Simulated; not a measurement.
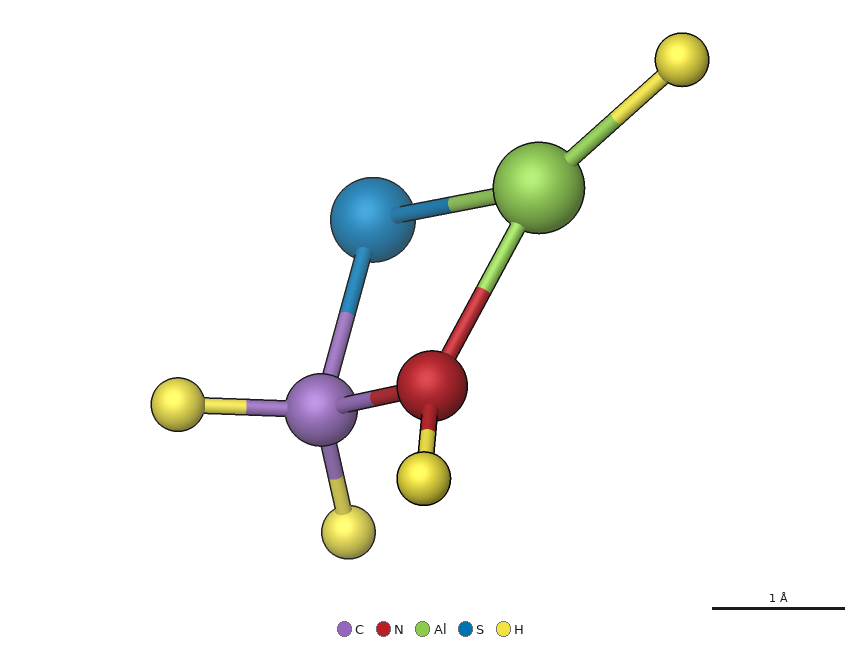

A ball-and-stick model of a molecule.

The geometry was computed by an optimisation with PBE-D4/def2-SVP. No frequency run is at hand to confirm it as a minimum.

### Count the atoms of each element.

CH4AlNS, 8 atoms: 1 carbon, 4 hydrogen, 1 aluminium, 1 nitrogen and 1 sulfur.

### How many sets of symmetry-equivalent atoms are there?

7: 1 C, 1 N, 1 Al, 1 S, 2 H, 1 H, 1 H.

Time and hardware: the calculation behind this (8 atoms in its input) needed 17 s of wall time on 2 threads of Intel Xeon 6975P-C. The host was shared, so the time is rough. The program was a development build.
